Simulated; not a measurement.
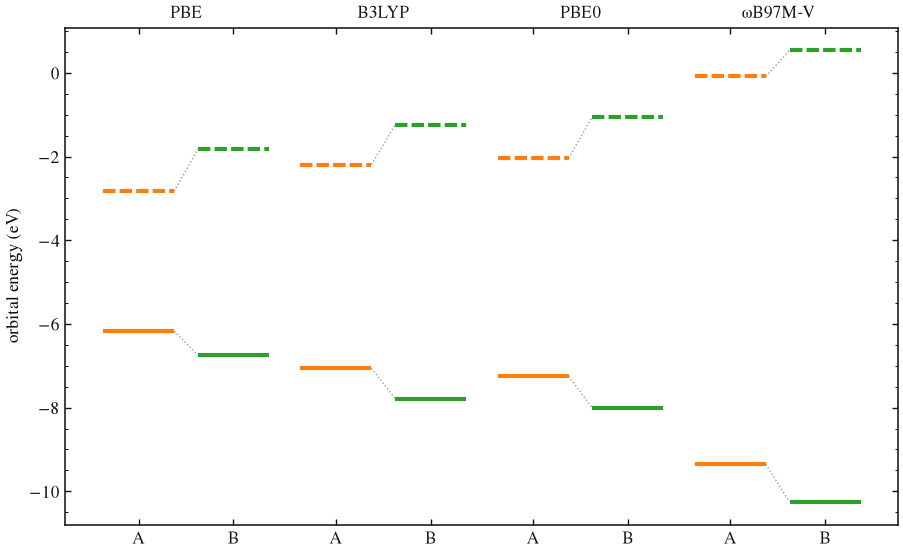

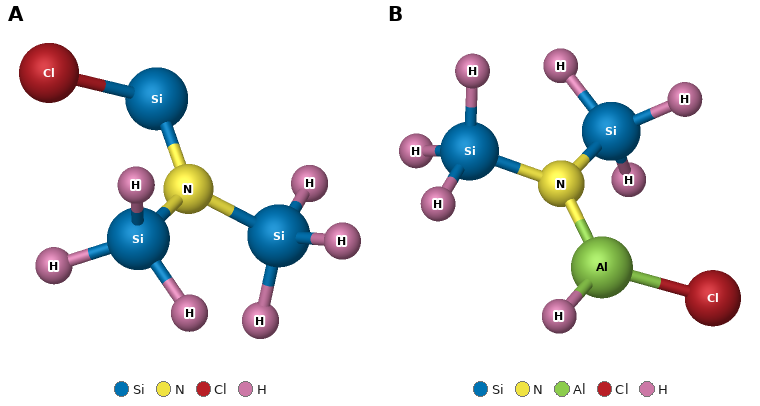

One change: A, Si₃NH₆Cl (SMILES [SiH3]N([SiH3])[Si]Cl), becomes B, AlSi₂NH₇Cl (SMILES [SiH3][N]([SiH3])[AlH][Cl]). SiCl (bound through Si) on N is replaced by AlHCl (bound through Al). HOMO (solid) and LUMO (dashed) computed in def2-TZVPP at PBE0-D4/def2-TZVP geometries, both minima by their frequencies, gas phase. Empty levels above zero depend strongly on the basis.

> What does the change do to HOMO and LUMO?

PBE: the HOMO falls by 0.57 eV, the LUMO rises by 1.00 eV, and the separation goes from 3.35 to 4.92 eV. B3LYP: the HOMO falls by 0.73 eV, the LUMO rises by 0.95 eV, and the separation goes from 4.87 to 6.54 eV. PBE0: the HOMO falls by 0.75 eV, the LUMO rises by 0.99 eV, and the separation goes from 5.22 to 6.96 eV. ωB97M-V: the HOMO falls by 0.90 eV, the LUMO rises by 0.62 eV, and the separation goes from 9.27 to 10.79 eV.

> Do the functionals agree on the effect?

They agree on the direction for both levels; the HOMO shift lies between −0.90 and −0.57 eV and the LUMO shift between 0.62 and 1.00 eV, while the separations themselves differ by up to 5.9 eV between functionals.

Note: one conformer of each flexible molecule.
